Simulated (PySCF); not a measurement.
# CH2O− (SMILES [CH2][O-]): UMP2/STO-3G

What is the vertical ionisation energy of CH2O− at UMP2/STO-3G? The job is set up through a Python script.

The calculation is run with PySCF 2.14.0.

## 1. The system as given

CH2O− has 4 atoms, charge -1, and is taken as a doublet. As SMILES, `[CH2][O-]`. The shape is that of a GFN2-xTB optimisation.

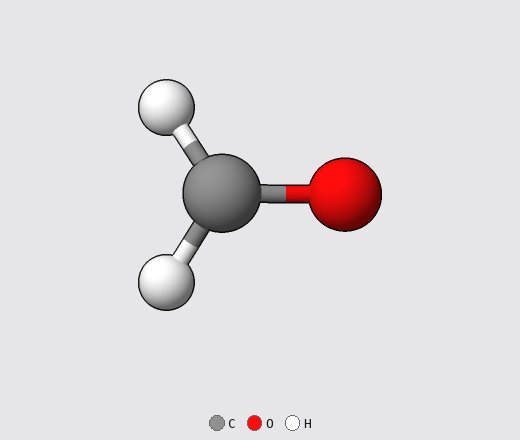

The structure, seen from a chosen angle (carbon grey, oxygen red, hydrogen white).

## 2. A single-point energy at UMP2/STO-3G

calc.py reads:

```python
from pyscf import gto, scf, mp

system = gto.M(
    atom='''
C      0.068238    -0.061492    -0.341190
O      1.903635     1.313095     0.594659
H     -1.850514     0.824166    -0.560946
H     -0.121377    -2.075770     0.307477
''',
    charge=-1,
    basis='sto-3g',
    verbose=3,
    spin=1,
    max_memory=1860,
    unit='bohr',
)

calc0 = scf.UHF(system)
calc0.conv_tol = 1e-10
calc0.kernel()
if not calc0.converged:
    calc0 = calc0.newton().run(calc0.mo_coeff, calc0.mo_occ)

pt = mp.MP2(calc0, frozen=2).run()
energy = pt.e_tot
print('E = %.10f Eh' % energy)
```

Command:

```sh
$ OMP_NUM_THREADS=1 python calc.py
```

Log:

```text
converged SCF energy = -112.127449284765  <S^2> = 0.75452172  2S+1 = 2.0045166
E(UMP2) = -112.19686349692  E_corr = -0.0694142121551441
E(SCS-UMP2) = -112.199151063148  E_corr = -0.0717017783826699
E = -112.1968634969 Eh
```

Run time: 1 s. Hardware: 1 thread of Arm Neoverse N1, shared host; peak memory 0.12 GiB.

## 3. Singlet neutral CH2O at the same level

input.py reads:

```python
from pyscf import gto, scf, mp

mol = gto.Mole()
mol.atom = '''
C      0.068238    -0.061492    -0.341190
O      1.903635     1.313095     0.594659
H     -1.850514     0.824166    -0.560946
H     -0.121377    -2.075770     0.307477
'''
mol.charge = 0
mol.spin = 0
mol.basis = 'sto-3g'
mol.max_memory = 1860
mol.verbose = 3
mol.unit = 'bohr'
mol.build()

myscf = scf.RHF(mol)
myscf.conv_tol = 1e-10
myscf.kernel()
if not myscf.converged:
    myscf = myscf.newton().run(myscf.mo_coeff, myscf.mo_occ)

pt = mp.MP2(myscf, frozen=2).run()
etot = pt.e_tot
print(f'total energy: {etot:.8f} hartree')
```

Command:

```sh
$ OMP_NUM_THREADS=1 python input.py
```

Log:

```text
converged SCF energy = -112.321334374617
E(RMP2) = -112.457557934138  E_corr = -0.136223559520999
E(SCS-RMP2) = -112.464088212798  E_corr = -0.14275383818135
total energy: -112.45755793 hartree
```

It took 1.1 s on 1 thread of Arm Neoverse N1, shared host; peak memory 0.12 GiB.

## 4. Summary of results

Level: UMP2/STO-3G, 2 core orbitals frozen.

```
                                                                 quantity          value
                                              doublet CH2O−: total energy  -112.19686 Eh
doublet CH2O−: HOMO energy (Hartree–Fock orbitals) (highest over α and β)        4.68 eV
 doublet CH2O−: LUMO energy (Hartree–Fock orbitals) (lowest over α and β)       20.50 eV
               doublet CH2O−: correlation energy (2 core orbitals frozen)      -69.4 mEh
                                                      doublet CH2O−: ⟨S²⟩          0.755
                                       singlet neutral CH2O: total energy  -112.45756 Eh
               singlet neutral CH2O: dipole moment (Hartree–Fock density)         1.53 D
                singlet neutral CH2O: HOMO energy (Hartree–Fock orbitals)       -9.73 eV
                singlet neutral CH2O: LUMO energy (Hartree–Fock orbitals)        6.20 eV
              singlet neutral CH2O: HOMO–LUMO gap (Hartree–Fock orbitals)       15.93 eV
        singlet neutral CH2O: correlation energy (2 core orbitals frozen)     -136.2 mEh
                      vertical ionisation energy (to the singlet neutral)      -7.094 eV
```

**Reading.** The species is unbound against losing an electron at this level, by 7.09 eV (−164 kcal/mol); missing correlation or diffuse functions can give that sign where the real anion is bound. The HOMO of this anion lies above zero, so its frontier levels hang on the basis. Mulliken charges (doublet CH2O−) of the mean-field density run from -0.44 on O2 to -0.14 on H3. The HOMO (doublet CH2O−) lies at positive energy, 4.68 eV: the electron is unbound at this level or held by a compact basis; values depend on the basis. Mulliken charges (singlet neutral CH2O) of the mean-field density run from -0.16 on O2 to +0.06 on H3; they depend strongly on the basis.
